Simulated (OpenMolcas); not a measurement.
# A workflow on CoH8O4F2 (cis-CoF2(H2O)4)

Aim: a series of 10 runs (ROHF/ANO-R0, CASSCF(13,8)/ANO-R1, CASPT2[IPEA 0](13,8)/ANO-R1, PC-NEVPT2(13,8)/ANO-R1, MC-PDFT[tPBE](13,8)/ANO-R1, SC-NEVPT2(13,8)/ANO-R1) of CoF2H8O4. 

The results are computed with OpenMolcas 26.06.

1 further run of the same task is left out (set aside as unsound or not needed).

### 1 The system as given

CoH8O4F2: 15 atoms, total charge 0, spin state doublet. As SMILES, `[OH2]->[Co](<-[OH2])(<-[OH2])(<-[OH2])([F])[F]`. The shape comes from GFN2-xTB, which is rough for such elements, and wasn't checked as a minimum. This is one conformer, not always the lowest.

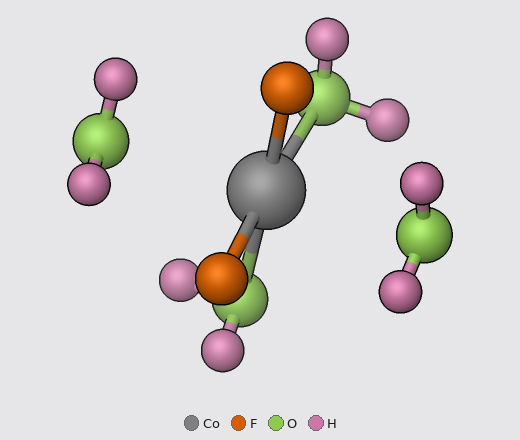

Viewed from a chosen angle; cobalt grey, fluorine orange, oxygen green, hydrogen pink.

### 2 A single-point energy at ROHF/ANO-R0 (sfX2C) (run 1)

step1.input

```
>>> EXPORT MOLCAS_PRINT=2

&GATEWAY
 Coord
 15
 bohr
 Co     0.10744983     0.00211649     0.10542782
 F     -0.18264203     0.10521995     3.49610671
 O      0.17279656    -0.27338668    -3.78020814
 H     -0.25556656    -2.00344984    -4.14450954
 H      1.97466931    -0.11510322    -4.03146613
 F      3.49707047    -0.06032006    -0.22230738
 O     -3.77879085     0.22485851     0.21712953
 H     -4.17346015     1.94295971    -0.23311661
 H     -4.00805242     0.08987537     2.02399117
 O      0.52335965     4.43112430     0.59700228
 H      2.25113625     4.41441912     0.02628609
 H      0.62980792     4.19235741     2.40242772
 O      0.66412535    -4.41392780     0.57504366
 H      0.11083244    -4.38709368     2.30790362
 H      2.46728312    -4.14964960     0.66030810
 Basis = ANO-R0
 Group = NoSym

&SEWARD

&SCF
 UHF
 Spin = 2
 PrOrbitals = 1 2

&RASSCF
 FileOrb = $Project.UnaOrb
 Spin = 2
 Nactel = 1 0 0
 Inactive = 42
 Ras2 = 1
 OutOrbitals = Canonical
 OrbListing = Nothing
```

Run with:

```bash
$ export MOLCAS_MEM=1860
$ pymolcas step1.input > step1.log
```

Log, cut to the lines that bear on the results:

```text
--- Start Module: gateway ---
[...]
--- Stop Module: gateway /rc=_RC_ALL_IS_WELL_ ---
[...]
      Basis functions           53
[...]
--- Start Module: scf ---
[...]
       Convergence after  30 Iterations
[...]
::    Total SCF energy                              -1893.7292979183
[...]
      Total spin, S                                     0.5184155276
[...]
--- Stop Module: scf /rc=_RC_ALL_IS_WELL_ ---
[...]
--- Start Module: rasscf ---
[...]
      Number of active orbitals                  1
[...]
      Spin quantum number                      0.5
[...]
      Active orbitals                            1
[...]
      Number of CSFs                             1
[...]
      Number of root(s) required                 1
[...]
      Convergence after  9 iterations
[...]
      printout of CI-coefficients larger than  0.05 for root  1
      energy=   -1893.727745
      conf/sym  1     Coeff  Weight
             1  u   1.00000 1.00000
      Natural orbitals and occupation numbers for root  1
      sym 1:   1.000000
      ************************************************************************************************************************
      *                                                    Final results                                                     *
[...]
::    RASSCF root number  1 Total energy:  -1893.72774495
[...]
      Total electronic charge=   85.000000
      Total            charge=   -0.000000
[...]
      Dipole Moment (debye):
      Origin of the operator (angstrom)=    0.0927    0.0014    0.0914
                   X= -1.5292E+00               Y= -2.5644E-02               Z= -1.5028E+00           Total=  2.1442E+00
      Quadrupole Moment (debye*angstrom):
[...]
--- Stop Module: rasscf /rc=_RC_ALL_IS_WELL_ ---
[...]
```

It took 13 s on 1 thread of Arm Neoverse V1, shared host; peak memory 0.41 GiB.

### 3 The vertical excitations at CASSCF(13,8)/ANO-R1 (sfX2C, RICD fitting, 10 states averaged) (run 2)

step2.input

```
>>> EXPORT MOLCAS_PRINT=2

&gateway
 coord
 15
 bohr
 Co     0.10744983     0.00211649     0.10542782
 F     -0.18264203     0.10521995     3.49610671
 O      0.17279656    -0.27338668    -3.78020814
 H     -0.25556656    -2.00344984    -4.14450954
 H      1.97466931    -0.11510322    -4.03146613
 F      3.49707047    -0.06032006    -0.22230738
 O     -3.77879085     0.22485851     0.21712953
 H     -4.17346015     1.94295971    -0.23311661
 H     -4.00805242     0.08987537     2.02399117
 O      0.52335965     4.43112430     0.59700228
 H      2.25113625     4.41441912     0.02628609
 H      0.62980792     4.19235741     2.40242772
 O      0.66412535    -4.41392780     0.57504366
 H      0.11083244    -4.38709368     2.30790362
 H      2.46728312    -4.14964960     0.66030810
 basis=ANO-R0
 group=NoSym

&seward

&rasscf
 fileorb=$CurrDir/step1.RasOrb
 alter=7
 1 27 37
 1 28 38
 1 29 39
 1 30 40
 1 33 41
 1 34 42
 1 44 48
 spin=2
 nactel=13 0 0
 inactive=36
 ras2=8
 ciroot=10 10 1
 orblisting=Nothing
>>> COPY $Project.RunFile RUNFIL1
>>> COPY $Project.RasOrb INPORB

&gateway
 coord
 15
 bohr
 Co     0.10744983     0.00211649     0.10542782
 F     -0.18264203     0.10521995     3.49610671
 O      0.17279656    -0.27338668    -3.78020814
 H     -0.25556656    -2.00344984    -4.14450954
 H      1.97466931    -0.11510322    -4.03146613
 F      3.49707047    -0.06032006    -0.22230738
 O     -3.77879085     0.22485851     0.21712953
 H     -4.17346015     1.94295971    -0.23311661
 H     -4.00805242     0.08987537     2.02399117
 O      0.52335965     4.43112430     0.59700228
 H      2.25113625     4.41441912     0.02628609
 H      0.62980792     4.19235741     2.40242772
 O      0.66412535    -4.41392780     0.57504366
 H      0.11083244    -4.38709368     2.30790362
 H      2.46728312    -4.14964960     0.66030810
 basis=ANO-R1
 group=NoSym
 ricd

&seward
>>> COPY $Project.RunFile RUNFIL2

&expbas

&rasscf
 fileorb=$Project.ExpOrb
 spin=2
 nactel=13 0 0
 inactive=36
 ras2=8
 ciroot=10 10 1
 orblisting=Nothing
 orbappear=Compact
```

Run with:

```bash
$ export MOLCAS_MEM=1860
$ pymolcas step2.input > step2.log
```

Log:

```text
--- Start Module: gateway ---

                                              &GATEWAY

                       available to each process: 1.9 GB of memory, 1 thread

++    Symmetry information:
      ---------------------

                    Character Table for C1

                             E
                    a        1  x, y, xy, Rz, z, xz, Ry, yz, Rx, I
--

++    Basis set information:
      ----------------------

      Basis set label: CO.ANO-R...4S2P1D.

      Electronic valence basis set:
      ------------------
      Associated Effective Charge  27.000000 au
      Associated Actual Charge     27.000000 au
      Nuclear Model: Finite nucleus - Gaussian distribution
        Gaussian exponent, Xi/bohr**(-2):  2.87167E+08

      Shell  nPrim  nBasis  Cartesian Spherical Contaminant
         s      20       4        X
         p      12       2        X
         d       9       1                 X

      Basis set label: F.ANO-R...2S1P.

      Electronic valence basis set:
      ------------------
      Associated Effective Charge   9.000000 au
      Associated Actual Charge      9.000000 au
      Nuclear Model: Finite nucleus - Gaussian distribution
        Gaussian exponent, Xi/bohr**(-2):  5.35469E+08

      Shell  nPrim  nBasis  Cartesian Spherical Contaminant
         s      13       2        X
         p       8       1        X

      Basis set label: O.ANO-R...2S1P.

      Electronic valence basis set:
      ------------------
      Associated Effective Charge   8.000000 au
      Associated Actual Charge      8.000000 au
      Nuclear Model: Finite nucleus - Gaussian distribution
        Gaussian exponent, Xi/bohr**(-2):  5.86314E+08

      Shell  nPrim  nBasis  Cartesian Spherical Contaminant
         s      13       2        X
         p       8       1        X

      Basis set label: H.ANO-R...1S.

      Electronic valence basis set:
      ------------------
      Associated Effective Charge   1.000000 au
      Associated Actual Charge      1.000000 au
      Nuclear Model: Finite nucleus - Gaussian distribution
        Gaussian exponent, Xi/bohr**(-2):  2.12482E+09

      Shell  nPrim  nBasis  Cartesian Spherical Contaminant
         s       7       1        X

      Basis set label: F.ANO-R...2S1P.

      Electronic valence basis set:
      ------------------
      Associated Effective Charge   9.000000 au
      Associated Actual Charge      9.000000 au
      Nuclear Model: Finite nucleus - Gaussian distribution
        Gaussian exponent, Xi/bohr**(-2):  5.35469E+08

      Shell  nPrim  nBasis  Cartesian Spherical Contaminant
         s      13       2        X
         p       8       1        X

      Basis set label: O.ANO-R...2S1P.

      Electronic valence basis set:
      ------------------
      Associated Effective Charge   8.000000 au
      Associated Actual Charge      8.000000 au
      Nuclear Model: Finite nucleus - Gaussian distribution
        Gaussian exponent, Xi/bohr**(-2):  5.86314E+08

      Shell  nPrim  nBasis  Cartesian Spherical Contaminant
         s      13       2        X
         p       8       1        X

      Basis set label: H.ANO-R...1S.

      Electronic valence basis set:
      ------------------
      Associated Effective Charge   1.000000 au
      Associated Actual Charge      1.000000 au
      Nuclear Model: Finite nucleus - Gaussian distribution
        Gaussian exponent, Xi/bohr**(-2):  2.12482E+09

      Shell  nPrim  nBasis  Cartesian Spherical Contaminant
         s       7       1        X

      Basis set label: O.ANO-R...2S1P.

      Electronic valence basis set:
      ------------------
      Associated Effective Charge   8.000000 au
      Associated Actual Charge      8.000000 au
      Nuclear Model: Finite nucleus - Gaussian distribution
        Gaussian exponent, Xi/bohr**(-2):  5.86314E+08

      Shell  nPrim  nBasis  Cartesian Spherical Contaminant
         s      13       2        X
         p       8       1        X

      Basis set label: H.ANO-R...1S.

      Electronic valence basis set:
      ------------------
      Associated Effective Charge   1.000000 au
      Associated Actual Charge      1.000000 au
      Nuclear Model: Finite nucleus - Gaussian distribution
        Gaussian exponent, Xi/bohr**(-2):  2.12482E+09

      Shell  nPrim  nBasis  Cartesian Spherical Contaminant
         s       7       1        X

      Basis set label: O.ANO-R...2S1P.

      Electronic valence basis set:
      ------------------
      Associated Effective Charge   8.000000 au
      Associated Actual Charge      8.000000 au
      Nuclear Model: Finite nucleus - Gaussian distribution
        Gaussian exponent, Xi/bohr**(-2):  5.86314E+08

      Shell  nPrim  nBasis  Cartesian Spherical Contaminant
         s      13       2        X
         p       8       1        X

      Basis set label: H.ANO-R...1S.

      Electronic valence basis set:
      ------------------
      Associated Effective Charge   1.000000 au
      Associated Actual Charge      1.000000 au
      Nuclear Model: Finite nucleus - Gaussian distribution
        Gaussian exponent, Xi/bohr**(-2):  2.12482E+09

      Shell  nPrim  nBasis  Cartesian Spherical Contaminant
         s       7       1        X
--

++    Molecular structure info:
      -------------------------

                    ************************************************
                    **** Cartesian Coordinates / bohr, angstrom ****
                    ************************************************

[... 218 lines left out ...]
      Convergence after138 iterations
[... 12 lines left out ...]
      conf/sym  11111111     Coeff  Weight
[... 15 lines left out ...]
      printout of CI-coefficients larger than  0.05 for root  3
[... 11 lines left out ...]
      energy=   -1893.694245
[... 9 lines left out ...]
      conf/sym  11111111     Coeff  Weight
[... 15 lines left out ...]
      printout of CI-coefficients larger than  0.05 for root  7
[... 10 lines left out ...]
      energy=   -1893.660364
[... 9 lines left out ...]
      conf/sym  11111111     Coeff  Weight
[... 17 lines left out ...]
      Natural orbitals and occupation numbers for root  1
[... 11 lines left out ...]
      Natural orbitals and occupation numbers for root  5
[... 11 lines left out ...]
      Natural orbitals and occupation numbers for root  9
[... 13 lines left out ...]
      RASSCF energy for state 10                  -1893.65153314
[... 14 lines left out ...]
::    RASSCF root number  3 Total energy:  -1893.72640294
[... 3 lines left out ...]
::    RASSCF root number  7 Total energy:  -1893.66533231
[... 3 lines left out ...]
      Von Neumann Entropy (Root   1) =  0.72016
[... 251 lines left out ...]
      Von Neumann Entropy (Root   3) =  0.91215
[... 248 lines left out ...]
      Von Neumann Entropy (Root   5) =  1.53120
[... 249 lines left out ...]
      Von Neumann Entropy (Root   7) =  1.19741
[... 249 lines left out ...]
      Von Neumann Entropy (Root   9) =  1.65164
[... 250 lines left out ...]
      Natural orbitals for root   1 are written to the RASORB.1 file
[... 3 lines left out ...]
      Natural orbitals for root   5 are written to the RASORB.5 file
[... 3 lines left out ...]
      Natural orbitals for root   9 are written to the RASORB.9 file
[... 3 lines left out ...]
      Spin density orbitals for root   3 are written to the SPDORB.3 file
[... 3 lines left out ...]
      Spin density orbitals for root   7 are written to the SPDORB.7 file
[... 345 lines left out ...]
      Nuclear repulsion energy =  667.66628008
[... 86 lines left out ...]
      Note: transformation to natural orbitals
[... 12 lines left out ...]
      printout of CI-coefficients larger than  0.05 for root  2
[... 9 lines left out ...]
      energy=   -1895.506813
[... 10 lines left out ...]
      conf/sym  11111111     Coeff  Weight
[... 19 lines left out ...]
      printout of CI-coefficients larger than  0.05 for root  6
[... 11 lines left out ...]
      energy=   -1895.473098
[... 9 lines left out ...]
      conf/sym  11111111     Coeff  Weight
[... 15 lines left out ...]
      printout of CI-coefficients larger than  0.05 for root 10
[... 13 lines left out ...]
      Natural orbitals and occupation numbers for root  2
[... 11 lines left out ...]
      Natural orbitals and occupation numbers for root  6
[... 11 lines left out ...]
      Natural orbitals and occupation numbers for root 10
[... 20 lines left out ...]
      Final state energy(ies):
[... 5 lines left out ...]
::    RASSCF root number  4 Total energy:  -1895.49017707
[... 3 lines left out ...]
::    RASSCF root number  8 Total energy:  -1895.47231884
[... 36 lines left out ...]
      Dipole Moment (debye):
[... 239 lines left out ...]
      Dipole Moment (debye):
[... 237 lines left out ...]
      Dipole Moment (debye):
[... 237 lines left out ...]
      Dipole Moment (debye):
[... 236 lines left out ...]
      Dipole Moment (debye):
[... 74 lines left out ...]
      NBO located      1.000 non-bonded electrons on atom F6
      NBO located      0.999 non-bonded electrons on atom O7
      NBO located      0.999 non-bonded electrons on atom O10
      NBO located      0.999 non-bonded electrons on atom O13
      The remaining   28.854 electrons are to be considered as diffuse
--

--

      Von Neumann Entropy (Root  10) =  1.56911

      Mulliken population analysis for root number: 10
      -----------------------------------------------

++    Molecular charges:
      ------------------

      Mulliken charges per centre
      ---------------------------

                CO1     F2      O3      H4      H5      F6      O7      H8      H9      O10     H11     H12
      Total   25.7688  9.7233  8.5068  0.7094  0.7058  9.7234  8.5070  0.7094  0.7057  8.5301  0.7225  0.7177

      N-E      1.2312 -0.7233 -0.5068  0.2906  0.2942 -0.7234 -0.5070  0.2906  0.2943 -0.5301  0.2775  0.2823

                O13     H14     H15
      Total    8.5301  0.7226  0.7175

      N-E     -0.5301  0.2774  0.2825

      Total electronic charge=   85.000000

      Total            charge=   -0.000000
--

      Expectation values of various properties for root number: 10
      -----------------------------------------------------------

++    Molecular properties:
      ---------------------

      Charge (e):
                      =   -0.0000
      Dipole Moment (debye):
      Origin of the operator (angstrom)=    0.0927    0.0014    0.0914
                   X= -2.6298E+00               Y= -3.8911E-02               Z= -2.5907E+00           Total=  3.6918E+00
      Quadrupole Moment (debye*angstrom):
      Origin of the operator (angstrom)=    0.0927    0.0014    0.0914
                  XX= -4.7261E+01              XY= -1.5102E+00              XZ= -3.6755E+00              YY= -4.5092E+01
                  YZ=  1.4433E+00              ZZ= -4.7207E+01
      In traceless form (debye*angstrom)
                  XX= -1.1111E+00              XY= -2.2653E+00              XZ= -5.5133E+00              YY=  2.1420E+00
                  YZ=  2.1649E+00              ZZ= -1.0309E+00
--

      Mulliken spin population analysis for root number: 10
      ---------------------------------------------------

++    Molecular charges:
      ------------------

      Mulliken spin population per centre
      ---------------------------

                CO1     F2      O3      H4      H5      F6      O7      H8      H9      O10     H11     H12
      Total    0.9819  0.0062 -0.0003 -0.0006  0.0008  0.0061 -0.0003 -0.0006  0.0008  0.0048 -0.0010 -0.0008

                O13     H14     H15
      Total    0.0048 -0.0010 -0.0008

      Total electronic spin=    1.000000
--

      LoProp population analysis for root number: 10
      -----------------------------------------------

++    LoProp analysis:
      ----------------

++    Static properties:
      ------------------

      LoProp Charges per center

                   CO1      F2       O3       H4       H5       F6       O7       H8       H9       O10
      Nuclear     27.0000   9.0000   8.0000   1.0000   1.0000   9.0000   8.0000   1.0000   1.0000   8.0000
      Electronic -25.5799  -9.7614  -8.8290  -0.5630  -0.5629  -9.7614  -8.8289  -0.5631  -0.5629  -8.8451

      Total        1.4201  -0.7614  -0.8290   0.4370   0.4371  -0.7614  -0.8289   0.4369   0.4371  -0.8451

                   H11      H12      O13      H14      H15
      Nuclear      1.0000   1.0000   8.0000   1.0000   1.0000
      Electronic  -0.5742  -0.5745  -8.8451  -0.5740  -0.5745

      Total        0.4258   0.4255  -0.8451   0.4260   0.4255
--

      Natural Bond Order analysis for root number: 10

++    Natural Bond Order analysis
      ---------------------------
      Based on LoProp computed density
      -------------------------------------------------------------------------------------
      Atom A       Atom B       Bond Order
      -------------------------------------------------------------------------------------
      NBO located      0.996 non-bonded electrons on atom CO1
      NBO located      0.992 non-bonded electrons on atom CO1
      NBO located      0.992 non-bonded electrons on atom CO1
      NBO located      0.998 non-bonded electrons on atom CO1
      NBO located      1.000 non-bonded electrons on atom CO1
      NBO located      1.000 non-bonded electrons on atom CO1
      NBO located      1.000 non-bonded electrons on atom CO1
      NBO located      1.000 non-bonded electrons on atom CO1
      NBO located      1.000 non-bonded electrons on atom CO1
      NBO located      0.915 non-bonded electrons on atom F2
      NBO located      1.000 non-bonded electrons on atom F2
      NBO located      0.999 non-bonded electrons on atom O3
      NBO located      0.915 non-bonded electrons on atom F6
      NBO located      1.000 non-bonded electrons on atom F6
      NBO located      0.999 non-bonded electrons on atom O7
      NBO located      0.999 non-bonded electrons on atom O10
      NBO located      0.999 non-bonded electrons on atom O13
      The remaining   28.858 electrons are to be considered as diffuse
--

--

      Average orbitals are written to the RASORB file
      Natural orbitals for root   1 are written to the RASORB.1 file
      Natural orbitals for root   2 are written to the RASORB.2 file
      Natural orbitals for root   3 are written to the RASORB.3 file
      Natural orbitals for root   4 are written to the RASORB.4 file
      Natural orbitals for root   5 are written to the RASORB.5 file
      Natural orbitals for root   6 are written to the RASORB.6 file
      Natural orbitals for root   7 are written to the RASORB.7 file
      Natural orbitals for root   8 are written to the RASORB.8 file
      Natural orbitals for root   9 are written to the RASORB.9 file
      Natural orbitals for root  10 are written to the RASORB.10 file
      Spin density orbitals for root   1 are written to the SPDORB.1 file
      Spin density orbitals for root   2 are written to the SPDORB.2 file
      Spin density orbitals for root   3 are written to the SPDORB.3 file
      Spin density orbitals for root   4 are written to the SPDORB.4 file
      Spin density orbitals for root   5 are written to the SPDORB.5 file
      Spin density orbitals for root   6 are written to the SPDORB.6 file
      Spin density orbitals for root   7 are written to the SPDORB.7 file
      Spin density orbitals for root   8 are written to the SPDORB.8 file
      Spin density orbitals for root   9 are written to the SPDORB.9 file
      Spin density orbitals for root  10 are written to the SPDORB.10 file

--- Stop Module: rasscf /rc=_RC_ALL_IS_WELL_ ---
           step2.rasscf.molden.7 step2.rasscf.molden.8 step2.rasscf.molden.9 step2.rasscf.molden.10 step2.LoProp.molden step2.RasOrb step2.RasOrb.1 step2.RasOrb.2 step2.RasOrb.3
           step2.RasOrb.4 step2.RasOrb.5 step2.RasOrb.6 step2.RasOrb.7 step2.RasOrb.8 step2.RasOrb.9 step2.RasOrb.10 step2.rasscf.h5 step2.SpdOrb.1 step2.SpdOrb.2 step2.SpdOrb.3
           step2.SpdOrb.4 step2.SpdOrb.5 step2.SpdOrb.6 step2.SpdOrb.7 step2.SpdOrb.8 step2.SpdOrb.9 step2.SpdOrb.10 xmldump
--- Module rasscf spent 1 minute 44 seconds ---

.##################.
.# Happy landing! #.
.##################.

    Timing: Wall=152.41 User=145.87 System=6.47
```

It took 2.5 min on 1 thread of Arm Neoverse V1, shared host; peak memory 0.41 GiB.

The roots found:

```
excited state  energy (eV)
            1        0.729
            2        0.775
            3        1.228
            4        1.375
            5        1.462
            6        1.693
            7        1.714
            8        1.788
            9        1.856
```

Runs 3 to 9 aren't shown in full; the table further down has their settings and results.

[end of part 1 of 2]
